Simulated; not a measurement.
# The potential across three layers of 2H-MoS₂

Three layers of 2H-MoS₂ between vacuum on both sides (LDA, 18 × 18 k-points in the plane). The curve is the electrostatic potential energy of an electron, averaged over planes parallel to the surface; zero is the valence edge.

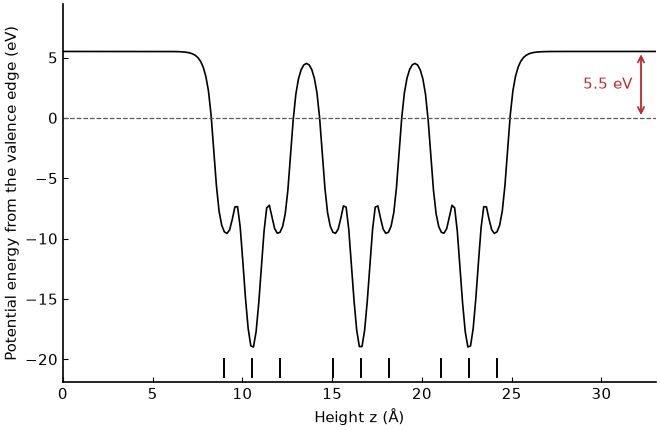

Away from the layers the potential is flat, and its height above the valence edge is the ionisation energy: 5.5 eV on both faces. The ticks at the foot mark the nine atomic layers, 15.2 Å from the first to the last. Near the atoms the curve depends on how their cores are smoothed; only its flat parts count here. LDA puts the valence edge too high as a rule, so measured ionisation energies tend to be larger.

Unless a measurement is named, the values are calculated.

The run (SCF, bands and DOS, LDA, MoS2, 9 atoms, k-mesh 18×18×1, cutoff 420 eV) took 38 s on 4 threads of Arm Neoverse V2, shared host.
